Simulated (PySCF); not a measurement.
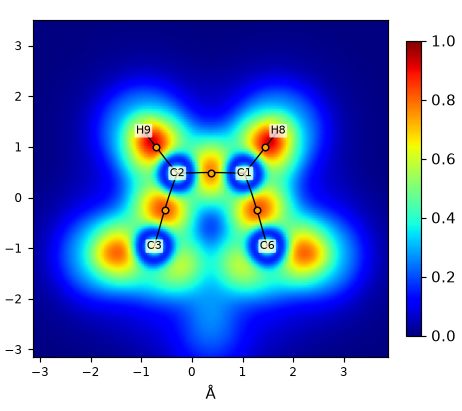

Figure 1: C7H10, SMILES `C1=CC2CCC1C2`. Localised orbital locator (LOL) in the plane of C1, C2, C3, C6, H8 and H9, with bond paths and bond critical points (dots).

Method: TPSSh/def2-SVP; geometry: GFN2-xTB; program: PySCF. No frequency check shows the geometry to be a minimum.

The calculation's input:

```python
import numpy as np
from pyscf import gto, scf, dft
from pyscf.scf import atom_ks, atom_hf
from scipy.linalg import block_diag

def solve(mol, dm0=None, hcore=None):
    mf = (dft.UKS if mol.spin else dft.RKS)(mol, xc='tpssh')
    mf.grids.level = 3
    mf = mf.density_fit(auxbasis='def2-universal-jkfit')
    mf.conv_tol, mf.max_cycle = 1e-8, 80
    if hcore is not None:
        mf.get_hcore = lambda *args: hcore
    mf.kernel(dm0)
    if not mf.converged:
        mf = mf.newton().run(mf.mo_coeff, mf.mo_occ, max_cycle=30)
    assert mf.converged, 'SCF not converged'
    return mf

mol = gto.M(atom='''
C      1.25625     0.66312    -0.50971
C      1.25625    -0.66308    -0.50976
C      0.08385    -1.11499     0.32226
C     -1.17262    -0.76994    -0.51228
C     -1.17262     0.77000    -0.51222
C      0.08386     1.11497     0.32235
C      0.04200    -0.00012     1.37209
H      1.90514     1.33004    -1.04777
H      1.90513    -1.32996    -1.04788
H      0.11638    -2.14126     0.68037
H     -1.10946    -1.18614    -1.51689
H     -2.06643    -1.16780    -0.03229
H     -1.10946     1.18628    -1.51680
H     -2.06642     1.16783    -0.03220
H      0.11639     2.14122     0.68054
H     -0.86696    -0.00006     1.97166
H      0.91391    -0.00002     2.02483
''', basis='def2-svp', charge=0, spin=0, verbose=4)
mf = solve(mol)
mf.analyze()
# spherically averaged free atoms, for the promolecule
atm = atom_ks.get_atm_nrks(mol, xc='tpssh')
pro = block_diag(*[(atm[a[0]][2] * atm[a[0]][3]) @ atm[a[0]][2].T for a in mol._atom])
np.savez('result.npz', e=mf.e_tot, c=mf.mo_coeff, occ=mf.mo_occ, eps=mf.mo_energy, pro=pro, dip=mf.dip_moment(verbose=0), s2=mf.spin_square()[0])
```

Launched as:

```sh
OMP_NUM_THREADS=1 python input.py
```

The run took 51 s on 1 thread of Arm Neoverse V2 (shared host), peak memory 0.67 GiB.

Partitions, critical points and surface values were worked out afterwards from this run's density.

Rank the bonds in the plane by LOL at their critical points.

C1–H8 and C2–H9: about 0.89; C2–C3 and C1–C6: about 0.82; C1–C2: about 0.77. Values above 0.5 mark slow, localised electrons, as in shared pairs; low values at a critical point mark a polar or closed-shell contact whose critical point lies between the shells.

Where along C1–H8 does the critical point lie?

0.67 Å from C1 and 0.41 Å from H8.
